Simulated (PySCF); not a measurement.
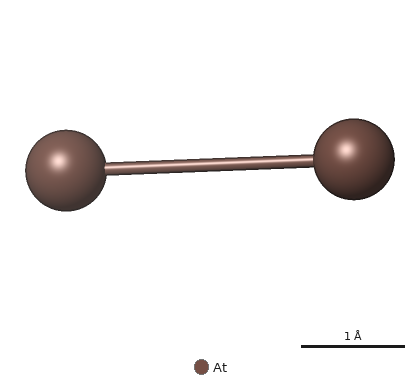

A diatomic species, drawn at its M06-L/cc-pVDZ(-PP) (UKS) bond length. State: charge +1, doublet. Singly occupied orbitals: π↑. Program: PySCF 2.14.0; At cc-pVDZ-PP with ECP60; scalar-relativistic core potentials.

Give the equilibrium distance, the harmonic wavenumber and the dissociation energy to ground-configuration atoms with M06-L/cc-pVDZ(-PP) (UKS); TPSSh/cc-pVDZ(-PP) (UKS); r2SCAN/cc-pVDZ(-PP) (UKS).

The species is At₂⁺.

| level | r_e (Å) | ω_e (cm⁻¹) | D_e (eV) |
| --- | --- | --- | --- |
| M06-L/cc-pVDZ(-PP) (UKS) | 2.856 | 158 | 3.12 |
| TPSSh/cc-pVDZ(-PP) (UKS) | 2.805 | 171 | 2.82 |
| r2SCAN/cc-pVDZ(-PP) (UKS) | 2.806 | 171 | 2.69 |
